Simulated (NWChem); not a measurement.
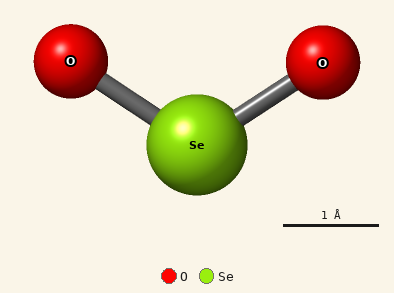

Fig. 1: The input geometry (ball-and-stick view, seen on its broad side).

## Single-point calculation of SeO2 (charge +1)

System: SeO2 (selenium dioxide), charge +1, multiplicity 2.
Method: HF/def2-TZVP, UHF (NWChem 7.3.0).

The geometry is that of the parent species in another charge or spin state. The geometry comes from this level: PBE0-D4/def2-TZVP.

**Input file**
```
start mol
title "selenium dioxide"
memory 2200 mb
charge 1

geometry units angstroms noautosym nocenter noautoz
 load format xyz mol.xyz
end

basis spherical bse
 O library def2-TZVP
 Se library def2-TZVP
end

scf
 doublet
 uhf
 thresh 0.001
 maxiter 80
 print low
end

task scf energy
```

**File mol.xyz**
```
3
selenium dioxide
O      0.450000    -1.291360     0.094840
Se    -0.515880    -0.067700    -0.261270
O      0.065880     1.359070     0.166440
```

Launch command:
```bash
nwchem mol.nw > mol.out
```

**The program's output**
```
Northwest Computational Chemistry Package (NWChem) 7.3.0
             --------------------------------------------------------

           Job information
           ---------------

    nwchem branch   = 7.3.0
    use scalapack   = T
    input           = mol.nw
    prefix          = mol.
    data base       = ./mol.db
    status          = startup
    nproc           =        1

           Memory information
           ------------------

    heap     =     72089600 doubles =      550.0 Mbytes
    stack    =     72089597 doubles =      550.0 Mbytes
    global   =    144179200 doubles =     1100.0 Mbytes (distinct from heap & stack)
    total    =    288358397 doubles =     2200.0 Mbytes
    verify   = yes
    hardfail = no

           Directory information
           ---------------------

  0 permanent = .
  0 scratch   = .

                                NWChem Input Module
                                -------------------

                                 selenium dioxide
                                 ----------------

 Scaling coordinates for geometry "geometry" by  1.889725989
 (inverse scale =  0.529177249)

                             Geometry "geometry" -> ""
                             -------------------------

 Output coordinates in angstroms (scale by  1.889725989 to convert to a.u.)

  No.       Tag          Charge          X              Y              Z
 ---- ---------------- ---------- -------------- -------------- --------------
    1 O                    8.0000     0.45000000    -1.29136000     0.09484000
    2 Se                  34.0000    -0.51588000    -0.06770000    -0.26127000
    3 O                    8.0000     0.06588000     1.35907000     0.16644000

      Atomic Mass
      -----------

      O                 15.994910
      Se                78.918300

 Effective nuclear repulsion energy (a.u.)     192.6648169949

            Nuclear Dipole moment (a.u.)
            ----------------------------
        X                 Y               Z
 ---------------- ---------------- ----------------
   -25.3466679177    -3.3261445070   -12.8367952569

            XYZ format geometry
            -------------------
     3
 geometry
 O                     0.45000000    -1.29136000     0.09484000
 Se                   -0.51588000    -0.06770000    -0.26127000
 O                     0.06588000     1.35907000     0.16644000

 ==============================================================================
                                internuclear distances
 ------------------------------------------------------------------------------
       center one      |      center two      | atomic units |  angstroms
 ------------------------------------------------------------------------------
    2 Se               |   1 O                |     3.02184  |     1.59909
    3 O                |   2 Se               |     3.02182  |     1.59908
 ------------------------------------------------------------------------------
                         number of included internuclear distances:          2
 ==============================================================================

 ==============================================================================
                                 internuclear angles
 ------------------------------------------------------------------------------
        center 1       |       center 2       |       center 3       |  degrees
 ------------------------------------------------------------------------------
    1 O                |   2 Se               |   3 O                |   113.79
 ------------------------------------------------------------------------------
                            number of included internuclear angles:          1
 ==============================================================================

                      Basis "ao basis" -> "" (spherical)
                      -----
  [basis functions not shown]

 Summary of "ao basis" -> "" (spherical)
 ------------------------------------------------------------------------------
       Tag                 Description            Shells   Functions and Types
 ---------------- ------------------------------  ------  ---------------------
 O                         def2-TZVP                11       31   5s3p2d1f
 Se                        def2-TZVP                16       48   6s5p4d1f

                                 NWChem SCF Module
                                 -----------------

                                 selenium dioxide

  ao basis        = "ao basis"
  functions       =   110
  atoms           =     3
  alpha electrons =    25
  beta  electrons =    24
  charge          =   1.00
  wavefunction    = UHF
  input vectors   = atomic
  output vectors  = ./mol.movecs
  use symmetry    = F
  symmetry adapt  = F

 Forming initial guess at       0.1s

 Starting SCF solution at       1.0s

  ga_iter_lsolve: convergence stagnant ... aborting solve

       Final UHF  results
       ------------------

         Total SCF energy =  -2549.118940737690
      One electron energy =  -3915.140831497168
      Two electron energy =   1173.357073764599
 Nuclear repulsion energy =    192.664816994879

                       Sz =      0.5000
                 Sz(Sz+1) =      0.7500
                      S^2 =      0.9136

        Time for solution =     42.9s

 Task  times  cpu:       44.0s     wall:       44.0s
 Total times  cpu:       44.0s     wall:       44.0s
```

**Key numbers**

```csv
quantity,value
outcome,converged
total energy,−2549.118941 hartree
basis functions,110
⟨S²⟩,0.914
hardware,"1 thread of Intel Xeon (Granite Rapids), 192 GiB of memory available, shared host"
wall time,45 s
peak memory,0.1 GiB
```

**Remarks**

⟨S²⟩ is 0.91 against 0.75 for a pure state: the solution is spin-contaminated.
